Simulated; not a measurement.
Consider Ru(0001) / 6.0 Å vacuum / Ru(0001).

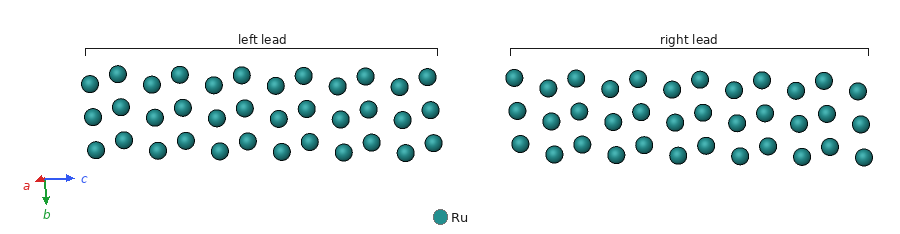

The structure (ruthenium teal). 1×3×1 cells are drawn.

The cell holds 24 atoms: 24 Ru. Its edges and angles: a = 2.706 Å, b = 2.706 Å, c = 67.101 Å, α = 90.0°, β = 90.0°, γ = 120.0°. It derives from Ru. Regions: left lead, 12 atoms (12 Ru); right lead, 12 atoms (12 Ru). Vacuum lies along c.

```xyz
24
Lattice="2.7058 0.0000 0.0000 -1.3529 2.3433 0.0000 0.0000 0.0000 67.1009" Properties=species:S:1:pos:R:3
Ru    0.0000    1.5622    7.0000
Ru    1.3529    0.7811    9.1410
Ru    0.0000    1.5622   11.2819
Ru    1.3529    0.7811   13.4229
Ru    0.0000    1.5622   15.5638
Ru    1.3529    0.7811   17.7048
Ru    0.0000    1.5622   19.8457
Ru    1.3529    0.7811   21.9867
Ru    0.0000    1.5622   24.1276
Ru    1.3529    0.7811   26.2686
Ru    0.0000    1.5622   28.4095
Ru    1.3529    0.7811   30.5505
Ru    1.3529    0.7811   36.5504
Ru    0.0000    1.5622   38.6914
Ru    1.3529    0.7811   40.8324
Ru    0.0000    1.5622   42.9733
Ru    1.3529    0.7811   45.1143
Ru    0.0000    1.5622   47.2552
Ru    1.3529    0.7811   49.3962
Ru    0.0000    1.5622   51.5371
Ru    1.3529    0.7811   53.6781
Ru    0.0000    1.5622   55.8190
Ru    1.3529    0.7811   57.9600
Ru    0.0000    1.5622   60.1009
```

Method: plane-wave DFT, PBE, PAW files; density and current solved under bias between two reservoirs (Landauer), atoms on ideal sites; PAW set soft_1. Settings: cutoff 420 eV, 8×8×1 k-mesh, Fermi-Dirac occupations, smearing width 0.1 eV, left face Ru(0001), right face Ru(0001), gap width 6 A, plane to plane, PAW set soft 1.

Bias 1.5 V.

**Question.** Give the transmission and channels, zone mean against energy at this level of theory.

Where no state propagates through the middle region, electrons only tunnel, and the transmission drops by orders of magnitude. At the mean Fermi level the transmission is 0.00444 (T), 1.47 (channels left) and 1.54 (channels right). At the computed energies it stays below 0.01 (T) from -0.07 to 0.144 eV.

Bias 1.5 V. Table of transmission and channels, zone mean by energy, zero at the mean Fermi level:

```
energy (eV)        T  channels left  channels right
     -1.044   0.0106           1.64            1.34
     -0.936   0.0102           1.78            1.38
     -0.792  0.00881           1.78            1.43
     -0.684  0.00627           1.75            1.41
     -0.540  0.00966           1.64            1.28
     -0.504   0.0167           1.62            1.30
     -0.432   0.0120           1.51            1.34
     -0.324   0.0210           1.51            1.34
     -0.180  0.00964           1.45            1.36
     -0.108   0.0131           1.51            1.52
     -0.072  0.00799           1.51            1.49
      0.000  0.00444           1.47            1.54
      0.072  0.00929           1.58            1.60
      0.180   0.0116           1.52            1.58
      0.324   0.0183           1.49            1.91
      0.396   0.0222           1.34            1.83
      0.432   0.0203           1.34            1.87
      0.540   0.0186           1.38            1.96
      0.684   0.0161           1.43            2.05
      0.792   0.0176           1.41            1.80
      0.936   0.0258           1.28            1.46
      1.044   0.0150           1.34             1.5
```

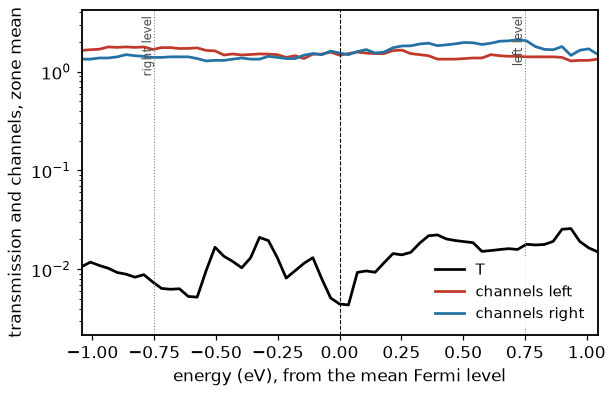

Transmission and channels, zone mean against energy.

Measured cost of a run of the study that this comes from (SCF and current under bias, PBE, Ru, 24 atoms, k-mesh 8×8×1, cutoff 420 eV): 20 min on 4 threads of Arm Neoverse V1, shared host.

[Logs are printed without paths, hosts, clocks, repeated set-up lines and the standing remarks that a program may print on its own settings, such as how far it seeks lower states.]

[Hosts, paths, dates, database ids (printed as entryN), source tags and the programs' standing remarks are cut or masked in the printed files.]
